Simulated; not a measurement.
```xyz
7
charge 0, multiplicity 1
Na   -1.1628   -2.4771    2.4336
O    -0.6543   -0.5398    0.8716
C    -0.4303    0.3102    0.1432
Si   -0.0374    1.8677   -0.7693
H    -1.5517   -3.9317    3.5925
H    -1.2534    1.5643   -1.6141
H     0.9900    1.0515   -1.5195
```

Describe the molecule in this file.

Formula CH3NaOSi. Coordination, clear cases only: 1 Na linear; 1 O linear; 1 Si trigonal pyramidal.

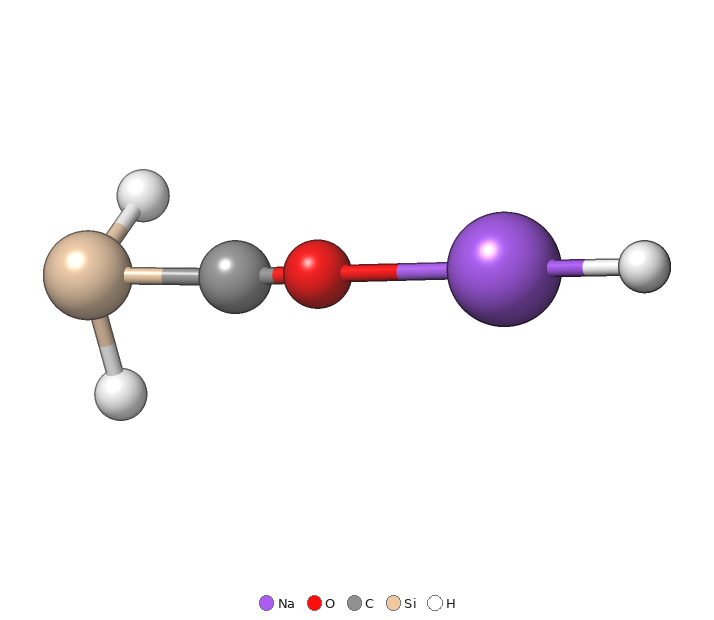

Simulated data, not a measurement (program: the program).

Timing: the PBE0-D4/def2-TZVPP run behind this (7 atoms in its input) needed 2.8 s of wall time on 2 threads of Arm Neoverse V1. The host was shared with other jobs. The program was a development build.
